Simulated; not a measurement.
# Gate voltage at the highest density: Sc2CCl2 MXene monolayer

A layer charged from two gates alike needs a voltage that grows with the carrier density; the slope is e over the total capacitance.

How it was computed: unnamed code, plane waves with PAW datasets (the program's set soft_2), LDA; isolated slab, charged sheets 6 Å from the outer atoms behind model barriers, atoms held, Fermi-Dirac smearing of 0.02585 eV. The voltage is that of the gates (their mean) against the layer's Fermi level, from the uncharged case, which has a gap of 0.70 eV.

| run | added electrons (10¹³ per cm²) | gate voltage (V) |
| --- | --- | --- |
| run 1 | 0.50 | 0.56 |
| run 2 | 2.00 | 1.33 |
| run 3 | 6.00 | ? |

**Question.** What value belongs in the row marked “?”, and how far can the other rows tell?

Two rows fix a line: slope = (1.33 − 0.56) / (2.00 − 0.50) = 0.5133, intercept 0.3034. The capacitance is 1.602/0.5133 = 3.12 µF/cm², against 2.95 µF/cm² for plates 6 Å apart in vacuum on both sides; it is the larger, as where the added charge has its centre outside the outer atoms (not examined here). The intercept is mostly the shift of the Fermi level from inside the gap to the band edge. At 6.00 it gives 0.5133 × 6.00 + 0.3034 = 3.38 V, beyond the rows fitted. Rounding of the rows alone allows about ±0.032 V there; two rows can't show whether the line holds.

The run itself gives 3.31 V: a miss of −0.07 V, or 2.1 % of the value. The capacitance rises a little towards the highest density.

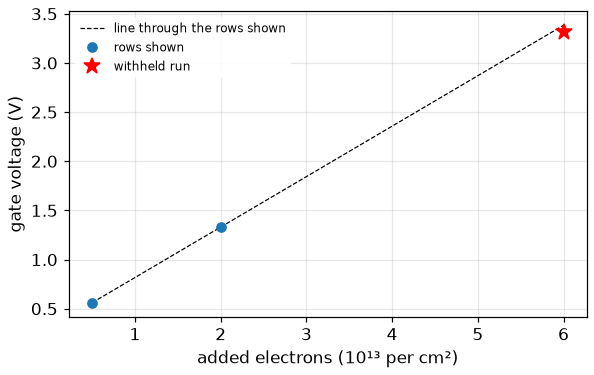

The fit and the withheld run.

**Limits.** The gates are model sheets, not atoms, and low densities sample few k-points.

Wall times in the study that this comes from, which may hold more runs than are used here (LDA, Sc2CCl2, 5 atoms, cutoff 420 eV), all on 4 threads of Arm Neoverse V1, shared host:

| run | charge | k-mesh | wall time |
| --- | --- | --- | --- |
| cell relaxation | 0 | 12×12×1 | 30 s |
| SCF, bands and DOS | 0 | 54×54×1 | 2.3 min |
| SCF and bands | -0.0049 | 54×54×1 | 2.9 min |
| SCF and bands | +0.0049 | 54×54×1 | 2.8 min |
| SCF and bands | -0.019598 | 54×54×1 | 2.5 min |
| SCF and bands | +0.019598 | 54×54×1 | 2.4 min |
| SCF, bands and DOS | -0.058794 | 54×54×1 | 2.5 min |
| SCF, bands and DOS | +0.058794 | 54×54×1 | 2.6 min |
| relaxation of atoms | +0.058794 | 18×18×1 | 42 s |
| relaxation of atoms | -0.058794 | 18×18×1 | 36 s |
